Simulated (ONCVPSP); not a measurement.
**Pseudopotential generation for Ga**

- system: gallium (Ga, Z = 31), core [Ar], reference valence 3d10 4s1.75 4p1.25, valence charge 13.
- method: ONCV potential, LDA (Perdew-Wang 92), scalar-relativistic, made with ONCVPSP 4.0.1

Key numbers:

- outcome: generated, with a ghost state
- cutoffs needed: 59 Ha and 154 Ha (the cutoffs at which the residual kinetic energy of the hardest occupied pseudo-wave falls to 1 and 0.1 mHa per electron)
- ghost test: GHOST(-) flagged for s at -25.2 eV; GHOST(+) flagged for p at 105.9 eV
- largest excitation error: -12 meV (all-electron minus pseudo) for 3d10 4s1 4p0, out of 4 test configurations
- range over which the phases arctan(r R′/R) at the test radius agree within 0.05 rad (a looser test near the poles than one of phase shifts): s: between about -0.7 and 3.1 Ha; p: up to about 2.5 Ha; d: over the whole range computed; f: not judged, local potential alone
- hardware: 1 CPU thread, shared host
- wall time: 3.7 s

Remarks:

The potential has a bound ghost state, so it can't be used as it stands. Warnings of the program, in the generation or the tests: wellstate: negative energy specified for n= 4 l= 2.

Input file:
```
# ATOM AND REFERENCE CONFIGURATION
# atsym  z   nc   nv     iexc    psfile
  Ga 31.00    5    3  -001012      upf
#
#   n    l    f
    1    0    2.00
    2    0    2.00
    2    1    6.00
    3    0    2.00
    3    1    6.00
    3    2   10.00
    4    0    1.75
    4    1    1.25
#
# PSEUDOPOTENTIAL AND OPTIMIZATION
# lmax
    2
#
#   l,   rc,      ep,       ncon, nbas, qcut
    0    2.00    0.00    4    8    3.60
    1    2.30    0.00    3    7    3.70
    2    1.20    0.00    4    8   10.90
#
# LOCAL POTENTIAL
# lloc, lpopt,  rc(5),   dvloc0
    4    3    1.05    0.00
#
# VANDERBILT-KLEINMAN-BYLANDER PROJECTORs
# l, nproj, debl
    0    1    1.50
    1    2    1.30
    2    2    0.40
#
# MODEL CORE CHARGE
# icmod, fcfact, rcfact
    0    0.00    0.00
#
# LOG DERIVATIVE ANALYSIS
# epsh1, epsh2, depsh
   -2.00    5.00    0.02
#
# OUTPUT GRID
# rlmax, drl
    6.00    0.01
#
# TEST CONFIGURATIONS
# ncnf
    4
# nvcnf
#   n    l    f
    3
    3    2   10.00
    4    0    2.00
    4    1    1.00
#
    3
    3    2   10.00
    4    0    2.00
    4    1    0.00
#
    3
    3    2   10.00
    4    0    1.00
    4    1    0.00
#
    3
    3    2   10.00
    4    0    1.00
    4    1    2.00
#
```

Run as:
```bash
oncvpsp.x < Ga.dat > Ga.out
```

The program's output (extracts):
```
ONCVPSP  (Optimized Norm-Conservinng Vanderbilt PSeudopotential)
scalar-relativistic version 4.0.1

#   n    l    f        energy (Ha)
    1    0    2.00    -3.7525415E+02
    2    0    2.00    -4.6324176E+01
    2    1    6.00    -4.0376263E+01
    3    0    2.00    -5.4366364E+00
    3    1    6.00    -3.6441350E+00
    3    2   10.00    -7.3120836E-01
    4    0    1.75    -3.4787894E-01
    4    1    1.25    -1.0795674E-01

Reference configufation results
  iterations    30
  all-electron total energy (Ha)   -1.94106239D+03

Begin loop to  construct optimized pseudo wave functions
and semi-local pseudopoentials for all angular momenta

Calculating optimized projector #   1

 for l=   0

    Fraction of norm inside rc  0.415445
    Optimizing pswf for qcut=   3.59 a_B^-1,  ecut=   6.45 Ha
    Residual kinetic energy error=  1.06D-03 Ha

    Energy error per electron        Cutoff
         Ha          eV             Ha
         0.01000     0.27211        4.16
         0.00100     0.02721        6.83
         0.00010     0.00272       34.70
         0.00001     0.00027       44.03

   Wellstate for l =  1  n =  6
     eigenvalue =   1.1920
     asymptotic potential =   1.6920
     half-point radius =  5.5730

Calculating optimized projector #   1

 for l=   1

    Fraction of norm inside rc  0.263515
    Optimizing pswf for qcut=   3.69 a_B^-1,  ecut=   6.83 Ha
    Residual kinetic energy error=  4.42D-05 Ha

    Energy error per electron        Cutoff
         Ha          eV             Ha
         0.01000     0.27211        1.39
         0.00100     0.02721        2.44
         0.00010     0.00272        5.85
         0.00001     0.00027       24.51

Calculating optimized projector #   2

 for l=   1

    Fraction of norm inside rc  0.136777
    Optimizing pswf for qcut=   3.69 a_B^-1,  ecut=   6.83 Ha
    Residual kinetic energy error=  4.03D-04 Ha

    Energy error per electron        Cutoff
         Ha          eV             Ha
         0.01000     0.27211        2.68
         0.00100     0.02721        5.57
         0.00010     0.00272       11.01
         0.00001     0.00027       30.51

WARNING wellstate: negative energy specified for n= 4 l=  2
WARNING scattering state with energy  0.25000000
WARNING will be used for the first projector

   Wellstate for l =  2  n =  4
     eigenvalue =   0.2500
     asymptotic potential =   0.7500
     half-point radius =  6.4246

Calculating optimized projector #   1

 for l=   2

    Fraction of norm inside rc  0.840434
    Optimizing pswf for qcut=  10.90 a_B^-1,  ecut=  59.45 Ha
    Residual kinetic energy error=  8.06D-04 Ha

    Energy error per electron        Cutoff
         Ha          eV             Ha
         0.01000     0.27211       50.29
         0.00100     0.02721       59.01
         0.00010     0.00272      153.50
         0.00001     0.00027      210.46

Calculating optimized projector #   2

 for l=   2

    Fraction of norm inside rc  0.022332
    Optimizing pswf for qcut=  10.90 a_B^-1,  ecut=  59.45 Ha
    Residual kinetic energy error=  7.03D-05 Ha

    Energy error per electron        Cutoff
         Ha          eV             Ha
         0.01000     0.27211       38.30
         0.00100     0.02721       49.79
         0.00010     0.00272       58.37
         0.00001     0.00027       87.68

Construct Vanderbilt / Kleinmman-Bylander projectors

B matrix Hermiticity error, ll=   1
   1   2   -4.0303E-05

  Orthonormal projector coefficients  4.2942E+00  3.9883E-01

B matrix Hermiticity error, ll=   2
   1   2    7.2150E-05

  Orthonormal projector coefficients -1.4179E+01 -4.8555E+00

Pseudoatom total energy  -73.228635

Diagnostic tests using Vanderbilt-Kleinman-Bylander pseudopotentials
  1 or more projectors used as specified by nproj input data

   l    rcore       rmatch      e in        delta e   norm test  slope test

   0   2.0056193   2.0665143  -0.3478789  -0.0000015   0.9999996   1.0000134

   1   2.3014527   2.3713298  -0.1079567   0.0000111   1.0000507   0.9990855
   1   2.3014527   2.3713298   1.1920433   0.0000006   1.0001540   1.0001540

   2   1.2062023   1.2428252  -0.7312084  -0.0000095   1.0001832   1.0002011
   2   1.2062023   1.2428252   0.2500000  -0.0000003   1.0003106   1.0003106

 Testing for bound ghosts
   n   l    E NL Schr. Eq   E Basis Diag.   E Cutoff

       0                       -0.926222     46.46  WARNING - GHOST(-)
   1   0       -0.347880       -0.344666     46.46

   2   1       -0.107946       -0.097247     41.64

   3   2       -0.731218       -0.729831    237.11

 Testing for highly-localized positive-energy ghosts
       l    <radius>/rc     E Basis Diag.   E Cutoff

       1        0.951576        3.893330     41.64  WARNING - GHOST(+)

Test configuration 0

   n   l     f        eae           eps        diff
   1   0  2.0000 -375.25414646
   2   0  2.0000  -46.32417570
   2   1  6.0000  -40.37626300
   3   0  2.0000   -5.43663637
   3   1  6.0000   -3.64413504
   3   2 10.0000   -0.73120836   -0.73121783   -9.48D-06
   4   0  1.7500   -0.34787894   -0.34788047   -1.53D-06
   4   1  1.2500   -0.10795674   -0.10794568    1.11D-05

    Total energies and differences
      AE_ref= -1.94106239D+03  AE_tst= -1.94106239D+03  dif=  0.00D+00
      PS_ref= -7.32286354D+01  PS_tst= -7.32286354D+01  dif=  2.56D-13
      PSP excitation error= -2.56D-13

Test configuration 1

   n   l     f        eae           eps        diff
   1   0  2.0000 -375.23552841
   2   0  2.0000  -46.30634082
   2   1  6.0000  -40.35840439
   3   0  2.0000   -5.41814329
   3   1  6.0000   -3.62566127
   3   2 10.0000   -0.71319787   -0.71295637    2.41D-04
   4   0  2.0000   -0.33700069   -0.33699705    3.64D-06
   4   1  1.0000   -0.10043957   -0.10041697    2.26D-05

    Total energies and differences
      AE_ref= -1.94106239D+03  AE_tst= -1.94112195D+03  dif= -5.96D-02
      PS_ref= -7.32286354D+01  PS_tst= -7.32882028D+01  dif= -5.96D-02
      PSP excitation error=  9.43D-06

Test configuration 2

   n   l     f        eae           eps        diff
   1   0  2.0000 -375.54539847
   2   0  2.0000  -46.61323029
   2   1  6.0000  -40.66569455
   3   0  2.0000   -5.72570955
   3   1  6.0000   -3.93332765
   3   2 10.0000   -1.02004809   -1.01991893    1.29D-04
   4   0  2.0000   -0.61200832   -0.61226859   -2.60D-04

    Total energies and differences
      AE_ref= -1.94106239D+03  AE_tst= -1.94090577D+03  dif=  1.57D-01
      PS_ref= -7.32286354D+01  PS_tst= -7.30719498D+01  dif=  1.57D-01
      PSP excitation error= -6.30D-05

Test configuration 3

   n   l     f        eae           eps        diff
   1   0  2.0000 -375.99646883
   2   0  2.0000  -47.05440791
   2   1  6.0000  -41.10772807
   3   0  2.0000   -6.17060971
   3   1  6.0000   -4.37812580
   3   2 10.0000   -1.46049178   -1.45996943    5.22D-04
   4   0  1.0000   -0.97284790   -0.97300604   -1.58D-04

    Total energies and differences
      AE_ref= -1.94106239D+03  AE_tst= -1.94011573D+03  dif=  9.47D-01
      PS_ref= -7.32286354D+01  PS_tst= -7.22815309D+01  dif=  9.47D-01
      PSP excitation error= -4.48D-04

Test configuration 4

   n   l     f        eae           eps        diff
   1   0  2.0000 -375.30647541
   2   0  2.0000  -46.37423677
   2   1  6.0000  -40.42637249
   3   0  2.0000   -5.48868338
   3   1  6.0000   -3.69610892
   3   2 10.0000   -0.78177242   -0.78220192   -4.30D-04
   4   0  1.0000   -0.37765261   -0.37757217    8.04D-05
   4   1  2.0000   -0.12842214   -0.12841487    7.28D-06

    Total energies and differences
      AE_ref= -1.94106239D+03  AE_tst= -1.94087890D+03  dif=  1.83D-01
      PS_ref= -7.32286354D+01  PS_tst= -7.30451507D+01  dif=  1.83D-01
      PSP excitation error=  1.58D-06
```

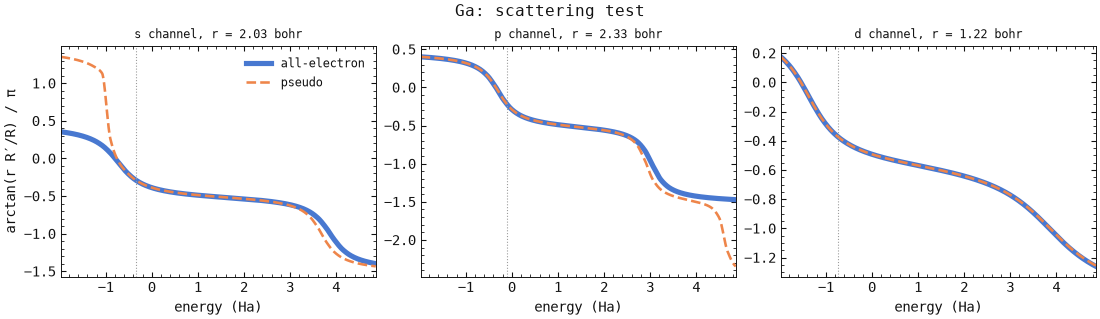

Unwrapped phase arctan(r R′/R) in units of π against energy, all-electron (solid) and pseudo (dashed); the pseudo phase is matched to the all-electron one at the reference energy. Here R(r) is the radial function. A near-vertical step is a level narrower than the spacing of the points behind the curves. The dotted line marks the reference energy of the channel. Not drawn: f: not judged.

- Ghost states: Going away from the reference energies, the phases part by more than π/2 in: s at about -1.0 Ha (below its reference energy, pseudo phase higher, at the flagged ghost); p at about 4.6 Ha (above its reference energy, pseudo phase lower). Such a step is either a state that only one of the two atoms has or an ordinary level shifted in energy. The separate test gives: GHOST(-) flagged for s at -25.2 eV; GHOST(+) flagged for p at 105.9 eV.
- Range over which the phases agree within 0.05 rad: s: between about -0.7 and 3.1 Ha; p: up to about 2.5 Ha; d: over the whole range drawn.

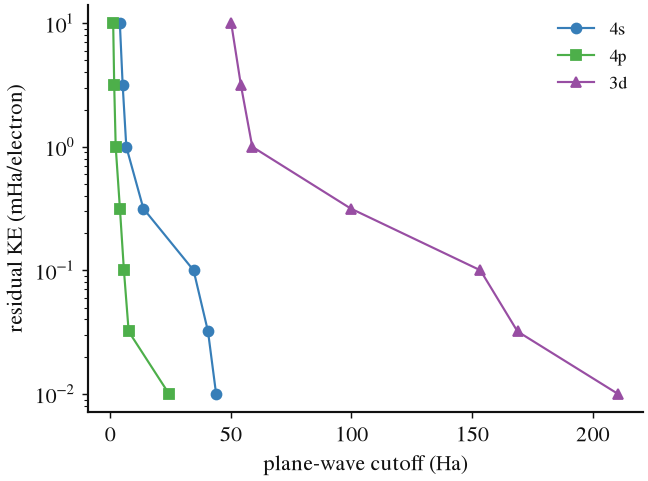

Residual kinetic energy of the pseudo-waves (the first of each channel, and further valence shells) beyond the plane-wave cutoff, as the generator prints it.

- Cutoffs for 1 mHa per electron: 3d: 59 Ha; 4s: 6.8 Ha; 4p: 2.4 Ha.
- Hardest wave at 1 mHa per electron: 3d, with rc = 1.20 bohr and qcut = 10.9 1/bohr. The optimisation minimises, but can't always remove, the kinetic energy above qcut²/2 = 59.4 Ha, and a larger rc would as a rule soften the wave at some cost in transferability.
- Cutoffs for the occupied states: 59 Ha for 1 mHa and 154 Ha for 0.1 mHa per electron. The first is set by 3d. The potential isn't sound: its ghost test gives GHOST(-) flagged for s at -25.2 eV; GHOST(+) flagged for p at 105.9 eV.

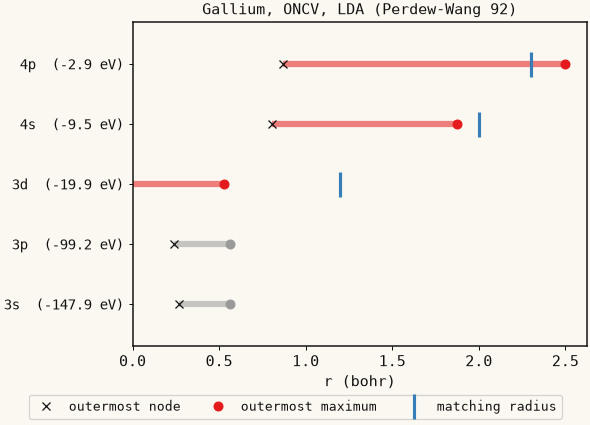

Outer shells of the all-electron reference atom: each bar runs from the outermost node (or the nucleus) to the outermost maximum of u(r); the tick is the radius chosen for the pseudo-wave. Shells without a tick have no pseudo-wave of their own. Levels, nodes and maxima are from ld1.x, scalar-relativistic.

- Radii against the shells: 3d: 1.20 bohr, outside the maximum; 4s: 2.00 bohr, outside the maximum; 4p: 2.30 bohr, between node and maximum.

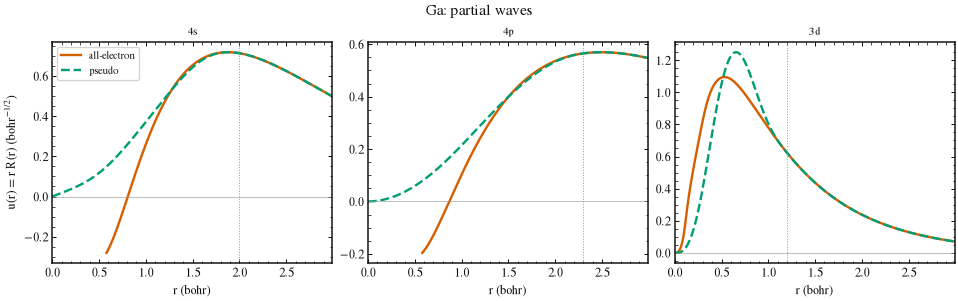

Partial waves u(r) = r R(r), all-electron (solid) and pseudo (dashed). Dotted lines mark the matching radii. The innermost oscillations of some all-electron curves aren't drawn. Pseudo-waves: 4s has no node; 4p has no node; 3d has no node.
